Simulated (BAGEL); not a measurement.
# C4H8 (trans-2-butene) at HF/6-31G(d) (density fitting with cc-pvqz-jkfit, spherical functions)

What is the vertical singlet–triplet gap of C4H8 (trans-2-butene) at HF/6-31G* (density fitting with cc-pvqz-jkfit, spherical functions)? 

The results are computed with BAGEL 1.2.2.

### Step 1. Starting point

The species is C4H8 (12 atoms), meant as a singlet with charge 0. SMILES: `C/C=C/C`. The shape is that of a PBE0-D4/def2-TZVP optimisation.

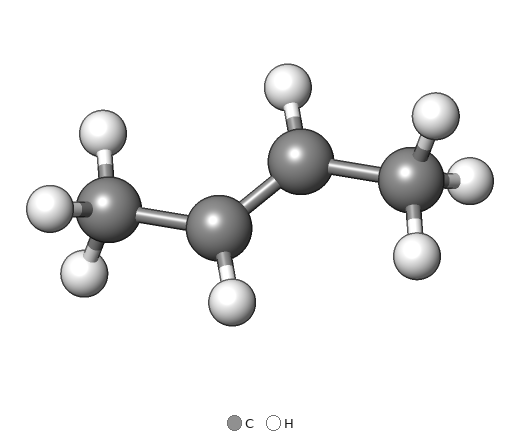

The structure, seen from a chosen angle (carbon grey, hydrogen white).

### Step 2. The energy at HF/6-31G(d) (density fitting with cc-pvqz-jkfit, spherical functions)

The input, calc.json:

```json
{ "bagel" : [

{
  "title" : "molecule",
  "basis" : "6-31gs.json",
  "df_basis" : "cc-pvqz-jkfit",
  "angstrom" : true,
  "geometry" : [
    { "atom" : "C", "xyz" : [   -1.357520,    1.360870,    0.322360 ] },
    { "atom" : "C", "xyz" : [   -0.620850,    0.069370,    0.223920 ] },
    { "atom" : "C", "xyz" : [    0.620880,   -0.069360,   -0.223820 ] },
    { "atom" : "C", "xyz" : [    1.357530,   -1.360880,   -0.322360 ] },
    { "atom" : "H", "xyz" : [   -2.274070,    1.341310,   -0.276210 ] },
    { "atom" : "H", "xyz" : [   -1.662430,    1.566040,    1.353690 ] },
    { "atom" : "H", "xyz" : [   -0.744560,    2.196050,   -0.022790 ] },
    { "atom" : "H", "xyz" : [   -1.157810,   -0.821560,    0.548900 ] },
    { "atom" : "H", "xyz" : [    1.157790,    0.821580,   -0.548900 ] },
    { "atom" : "H", "xyz" : [    1.661520,   -1.566400,   -1.353890 ] },
    { "atom" : "H", "xyz" : [    2.274590,   -1.341100,    0.275400 ] },
    { "atom" : "H", "xyz" : [    0.744910,   -2.195930,    0.023680 ] }
  ]
},
{
  "title" : "hf"
},
{
  "title" : "print",
  "file" : "orbitals.molden",
  "orbitals" : true
}

]}
```

The basis set 6-31G* is read from a file made from the Basis Set Exchange's data (not shown).

Started as:

```bash
$ BAGEL_NUM_THREADS=1 BAGEL calc.json > calc.out
```

The program printed:

```text
* using 1 threads per process

  ===============================================================
  ===============================================================

  *** Geometry ***

  { "atom" : "C", "xyz" : [     -2.565341,      2.571672,      0.609172 ] },
  { "atom" : "C", "xyz" : [     -1.173236,      0.131090,      0.423147 ] },
  { "atom" : "C", "xyz" : [      1.173293,     -0.131071,     -0.422959 ] },
  { "atom" : "C", "xyz" : [      2.565360,     -2.571690,     -0.609172 ] },
  { "atom" : "H", "xyz" : [     -4.297369,      2.534709,     -0.521961 ] },
  { "atom" : "H", "xyz" : [     -3.141537,      2.959387,      2.558103 ] },
  { "atom" : "H", "xyz" : [     -1.407014,      4.149933,     -0.043067 ] },
  { "atom" : "H", "xyz" : [     -2.187944,     -1.552523,      1.037271 ] },
  { "atom" : "H", "xyz" : [      2.187906,      1.552561,     -1.037271 ] },
  { "atom" : "H", "xyz" : [      3.139818,     -2.960067,     -2.558481 ] },
  { "atom" : "H", "xyz" : [      4.298352,     -2.534312,      0.520431 ] },
  { "atom" : "H", "xyz" : [      1.407676,     -4.149706,      0.044749 ] },

  Number of auxiliary basis functions:      832

  Since a DF basis is specified, we compute 2- and 3-index integrals:
    o Being stored without compression. Storage requirement is 0.035 GB

  Number of basis functions:       72
  Number of electrons      :       32

    * METHOD: MOLECULE                             0.69

  *** RHF ***

  === Nuclear Repulsion ===
   116.2767495647

      * DIIS with orbital gradients will be used.

  === RHF iteration (6-31gs.json) ===
      0       -155.99492092          0.01623282           0.09
      1       -156.09674298          0.00518960           0.09
      2       -156.10789038          0.00158796           0.10
      3       -156.10901871          0.00012016           0.09
      4       -156.10902997          0.00004129           0.08
      5       -156.10903085          0.00000775           0.09
      6       -156.10903089          0.00000178           0.09
      7       -156.10903089          0.00000021           0.09
      8       -156.10903089          0.00000005           0.09
      9       -156.10903089          0.00000001           0.09
     10       -156.10903089          0.00000000           0.09
    * SCF iteration converged.

    * Permanent dipole moment:
           (    0.000025,     0.000018,     0.000056) a.u.

    * METHOD: HF                                   1.20

    * METHOD: PRINT                                0.01

  ===============================================================
```

Run time: 2.1 s. Hardware: 1 thread of Arm Neoverse V2, shared host; peak memory 0.14 GiB.

### Step 3. The triplet at the same level

The input, input.json:

```json
{ "bagel": [

{
  "title": "molecule",
  "basis": "6-31gs.json",
  "df_basis": "cc-pvqz-jkfit",
  "angstrom": "true",
  "geometry": [
    { "atom": "C", "xyz": [   -1.357520,    1.360870,    0.322360 ] },
    { "atom": "C", "xyz": [   -0.620850,    0.069370,    0.223920 ] },
    { "atom": "C", "xyz": [    0.620880,   -0.069360,   -0.223820 ] },
    { "atom": "C", "xyz": [    1.357530,   -1.360880,   -0.322360 ] },
    { "atom": "H", "xyz": [   -2.274070,    1.341310,   -0.276210 ] },
    { "atom": "H", "xyz": [   -1.662430,    1.566040,    1.353690 ] },
    { "atom": "H", "xyz": [   -0.744560,    2.196050,   -0.022790 ] },
    { "atom": "H", "xyz": [   -1.157810,   -0.821560,    0.548900 ] },
    { "atom": "H", "xyz": [    1.157790,    0.821580,   -0.548900 ] },
    { "atom": "H", "xyz": [    1.661520,   -1.566400,   -1.353890 ] },
    { "atom": "H", "xyz": [    2.274590,   -1.341100,    0.275400 ] },
    { "atom": "H", "xyz": [    0.744910,   -2.195930,    0.023680 ] }
  ]
},
{
  "title": "uhf",
  "nopen": 2
},
{
  "title": "print",
  "file": "orbitals.molden",
  "orbitals": "true"
}

]}
```

The basis set 6-31G* is read from a file made from the Basis Set Exchange's data (not shown).

Started as:

```bash
$ BAGEL_NUM_THREADS=1 BAGEL input.json > input.out
```

The program printed:

```text
* using 1 threads per process

  ===============================================================
  ===============================================================

  *** Geometry ***

  { "atom" : "C", "xyz" : [     -2.565341,      2.571672,      0.609172 ] },
  { "atom" : "C", "xyz" : [     -1.173236,      0.131090,      0.423147 ] },
  { "atom" : "C", "xyz" : [      1.173293,     -0.131071,     -0.422959 ] },
  { "atom" : "C", "xyz" : [      2.565360,     -2.571690,     -0.609172 ] },
  { "atom" : "H", "xyz" : [     -4.297369,      2.534709,     -0.521961 ] },
  { "atom" : "H", "xyz" : [     -3.141537,      2.959387,      2.558103 ] },
  { "atom" : "H", "xyz" : [     -1.407014,      4.149933,     -0.043067 ] },
  { "atom" : "H", "xyz" : [     -2.187944,     -1.552523,      1.037271 ] },
  { "atom" : "H", "xyz" : [      2.187906,      1.552561,     -1.037271 ] },
  { "atom" : "H", "xyz" : [      3.139818,     -2.960067,     -2.558481 ] },
  { "atom" : "H", "xyz" : [      4.298352,     -2.534312,      0.520431 ] },
  { "atom" : "H", "xyz" : [      1.407676,     -4.149706,      0.044749 ] },

  Number of auxiliary basis functions:      832

  Since a DF basis is specified, we compute 2- and 3-index integrals:
    o Being stored without compression. Storage requirement is 0.035 GB

  Number of basis functions:       72
  Number of electrons      :       32

    * METHOD: MOLECULE                             0.67

  *** Open-shell HF ***

  === Nuclear Repulsion ===
   116.2767495647

      * DIIS with orbital gradients will be used.

  === UHF iteration (6-31gs.json) ===
      0       -155.82660068          0.03282712           0.18
      1       -155.95536253          0.01120142           0.16
      2       -155.97396690          0.00467760           0.17
      3       -155.97708851          0.00137433           0.17
      4       -155.97797672          0.00027772           0.18
      5       -155.97805638          0.00008934           0.18
      6       -155.97807181          0.00001351           0.19
      7       -155.97807663          0.00000640           0.18
      8       -155.97807870          0.00000249           0.17
      9       -155.97807915          0.00000101           0.16
     10       -155.97807919          0.00000023           0.17
     11       -155.97807920          0.00000013           0.17
     12       -155.97807920          0.00000009           0.16
     13       -155.97807920          0.00000004           0.18
     14       -155.97807920          0.00000001           0.18
     15       -155.97807920          0.00000001           0.19
    * SCF iteration converged.

    * S^2 (UHF) is 2.0227

    * Permanent dipole moment:
           (    0.000016,     0.000016,     0.000034) a.u.

    * METHOD: UHF                                  2.99

    * METHOD: PRINT                                0.01

  ===============================================================
```

It took 3.9 s on 1 thread of Arm Neoverse V2, shared host; peak memory 0.14 GiB.

### Step 4. Results

At HF/6-31G* (density fitting with cc-pvqz-jkfit, spherical functions):

| quantity | value |
| --- | --- |
| singlet: total energy | -156.10903 Eh |
| singlet: dipole moment | 0.00 D |
| singlet: HOMO energy | -9.21 eV |
| singlet: LUMO energy | 5.37 eV |
| singlet: HOMO–LUMO gap | 14.59 eV |
| triplet: total energy | -155.97808 Eh |
| triplet: dipole moment | 0.00 D |
| triplet: ⟨S²⟩ | 2.023 |
| vertical energy of the triplet above the singlet | 3.563 eV |

**Reading.** At this shape the triplet lies 3.56 eV (344 kJ/mol) above the singlet.
